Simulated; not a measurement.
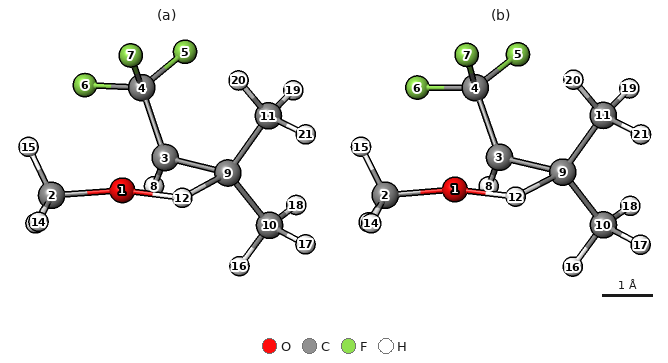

The structure of C$_{6}$H$_{11}$F$_{3}$O before (left) and after (right) a constrained relaxation, at one scale.

The picture is a ball-and-stick view, seen face on.

The reaction that was planned forms O1–H12 and breaks O1–C3, C9–H12 (atoms numbered from 1 in input order).

Theory: RKS PBE0-D4/def2-SVP. Set-up: held fixed: the distance between atoms 1 (O) and 12 (H), the distance between atoms 1 (O) and 3 (C), the distance between atoms 9 (C) and 12 (H), counting from 1; force threshold 0.08 eV/Å; at most 120 steps.

Summarise the run.

Answer. The optimiser took 4 steps. An F atom moves most after the best rigid fit: 0.083 Å. By element the largest moves are F 0.083 Å, H 0.067 Å, O 0.034 Å, C 0.028 Å. Among the contacts that change: C–O 1.442 → 1.421 Å, C–H 1.091 → 1.106 Å, C–F 1.342 → 1.335 Å, C–C 1.500 → 1.496 Å. Bond angles that change, for instance: C–C–H 80.1° → 77.0°. The run took about 21 s of wall time on a shared GPU.

Hardware used: one NVIDIA H100 GPU, with 4 threads (processor not recorded). The GPU was shared, and the program was a development build.
